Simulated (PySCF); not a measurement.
C$_{4}$H$_{7}$N, SMILES `C.C=CC#N`.

Computed with PySCF, B3LYP/def2-SVP, geometry: GFN2-xTB.

Geometry (Å), atoms numbered from 1:

```
C1      -2.8628    0.6253   -0.0161
H2      -2.8875    0.8960   -1.0638
H3      -3.8700    0.4321    0.3287
H4      -2.4359    1.4386    0.5569
H5      -2.2600   -0.2640    0.1144
C6       1.8278    1.1449    0.3539
C7       1.3599    0.2438   -0.5018
C8       0.6265   -0.8868   -0.0853
N9       0.0257   -1.8066    0.2424
H10      1.6678    1.0513    1.4155
H11      2.3849    2.0032    0.0186
H12      1.5123    0.3251   -1.5705
```

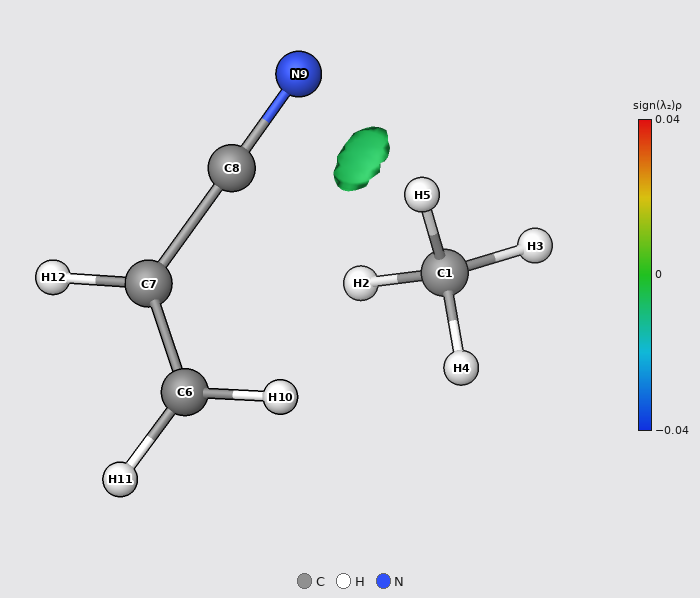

Non-covalent interaction surfaces between the fragments (reduced density gradient s = 0.4, coloured by sign(λ₂)ρ in a.u.; trimmed to the region between the fragments where ρ is under 0.06 a.u.). Fragment A: H4C (atoms 1–5); fragment B: H3C3N.

Question: Interpret the surfaces between the fragments.

Answer: Bond critical points between the fragments: H5···N9, weak C–H hydrogen bond, 2.76 Å, ρ = 0.006 a.u. It is weak and appears green, as weak hydrogen bonds do. The pose is a local one from a semi-empirical search, not shown to be the most stable.

Question: How strongly are they bound?

Answer: The counterpoise-corrected interaction energy of the frozen fragments is +0.4 kcal/mol without dispersion correction and −0.8 kcal/mol with D3(BJ). The pair geometry is semi-empirical, not a minimum at this level.

Run time: 54 s on 1 thread of Intel(R) Xeon(R) Processor @ 2.50GHz (Skylake/Cascade Lake) (shared host), peak memory 0.49 GiB.
